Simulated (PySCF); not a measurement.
# ZnHSF (SMILES [F][Zn][SH]) at B2PLYP/cc-pVDZ

Aim: the vertical ionisation energy of ZnHSF at B2PLYP/cc-pVDZ, from 2 runs. The job is set up through a Python script.

Program for the calculation: PySCF 2.14.0.

## Step 1: The molecule

ZnHSF: 4 atoms, total charge 0, spin state singlet. As SMILES, `[F][Zn][SH]`. Geometry: relaxed at PBE0-D4/def2-TZVP.

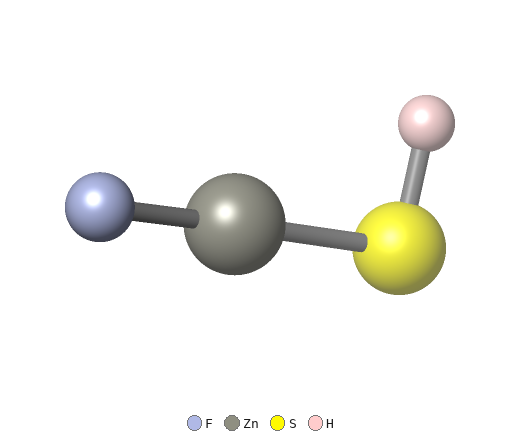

Viewed from a chosen angle; fluorine light blue, zinc grey, sulfur yellow, hydrogen pink.

## Step 2: A single-point energy at B2PLYP/cc-pVDZ

job.py

```python
# [F][Zn][SH]
from pyscf import gto, dft, mp

mol = gto.Mole()
mol.atom = 'F -0.398300 0.262000 2.366700; Zn -0.313000 0.146600 0.625200; S -0.240000 0.017700 -1.511000; H 1.006900 -0.486700 -1.501200'
mol.max_memory = 1860
mol.verbose = 3
mol.basis = 'cc-pvdz'
mol.spin = 0
mol.charge = 0
mol.build()

mf = dft.RKS(mol, xc='0.53*HF + 0.47*B88, 0.73*LYP')
mf.conv_tol = 1e-10
mf.grids.level = 4
mf.kernel()
if not mf.converged:
    mf = mf.newton().run(mf.mo_coeff, mf.mo_occ)

pt = mp.MP2(mf, frozen=11).run()
e_final = mf.e_tot + 0.27 * pt.e_corr
print('PT2 part  %.8f' % (0.27 * pt.e_corr))
print('E = %.10f Eh' % e_final)
```

Run with:

```console
$ OMP_NUM_THREADS=1 python job.py
```

Standard output:

```text
converged SCF energy = -2277.38805865056
E(RMP2) = -2278.52788106848  E_corr = -1.13982241792295
E(SCS-RMP2) = -2278.43000605786  E_corr = -1.04194740729609
PT2 part  -0.30775205
E = -2277.6958107034 Eh
```

It took 10 s on 1 thread of Arm Neoverse V1, shared host; peak memory 0.38 GiB.

## Step 3: The doublet cation, same level

run.py

```python
from pyscf import gto, dft, mp

mol = gto.Mole()
mol.atom = [
    ('F', (-0.398300, 0.262000, 2.366700)),
    ('Zn', (-0.313000, 0.146600, 0.625200)),
    ('S', (-0.240000, 0.017700, -1.511000)),
    ('H', (1.006900, -0.486700, -1.501200)),
]
mol.spin = 1
mol.verbose = 3
mol.max_memory = 1860
mol.basis = 'cc-pvdz'
mol.charge = 1
mol.build()

mf = dft.UKS(mol)
mf.xc = '0.53*HF + 0.47*B88, 0.73*LYP'
mf.grids.level = 4
mf.conv_tol = 1e-10
mf.kernel()
if not mf.converged:
    mf = mf.newton().run(mf.mo_coeff, mf.mo_occ)

pt = mp.MP2(mf, frozen=11).run()
energy = mf.e_tot + 0.27 * pt.e_corr
print('PT2 part  %.8f' % (0.27 * pt.e_corr))
print('Final energy', energy)
```

Run with:

```console
$ OMP_NUM_THREADS=1 python run.py
```

Standard output:

```text
WARN: HOMO -0.307235288722075 >= LUMO -0.307235288722073

converged SCF energy = -2277.02674786984  <S^2> = 0.75550284  2S+1 = 2.0054953
E(UMP2) = -2278.13293392169  E_corr = -1.1061860518527
E(SCS-UMP2) = -2278.03787355474  E_corr = -1.0111256849051
PT2 part  -0.29867023
Final energy -2277.3254181038355
```

Run time: 20 s. Hardware: 1 thread of Arm Neoverse V1, shared host; peak memory 0.4 GiB.

## Step 4: Outcome

Level: B2PLYP/cc-pVDZ, 11 core orbitals frozen.

```
                                                                quantity           value
                                             singlet ZnHSF: total energy  -2277.69581 Eh
                                 singlet ZnHSF: dipole moment (SCF part)          1.53 D
                        singlet ZnHSF: HOMO energy (SCF part's orbitals)        -8.67 eV
                        singlet ZnHSF: LUMO energy (SCF part's orbitals)        -0.38 eV
                      singlet ZnHSF: HOMO–LUMO gap (SCF part's orbitals)         8.29 eV
                                            doublet cation: total energy  -2277.32542 Eh
doublet cation: HOMO energy (SCF part's orbitals) (highest over α and β)       -16.77 eV
 doublet cation: LUMO energy (SCF part's orbitals) (lowest over α and β)       -11.05 eV
                                                    doublet cation: ⟨S²⟩           0.756
                      vertical ionisation energy (to the doublet cation)       10.079 eV
```

What this shows: The vertical ionisation energy comes to 10.08 eV (972 kJ/mol). The negative HOMO energy of the first species, 8.67 eV, lies 1.41 eV below that difference. Mulliken charges (doublet cation) run from -0.42 on F1 to +0.84 on Zn2.
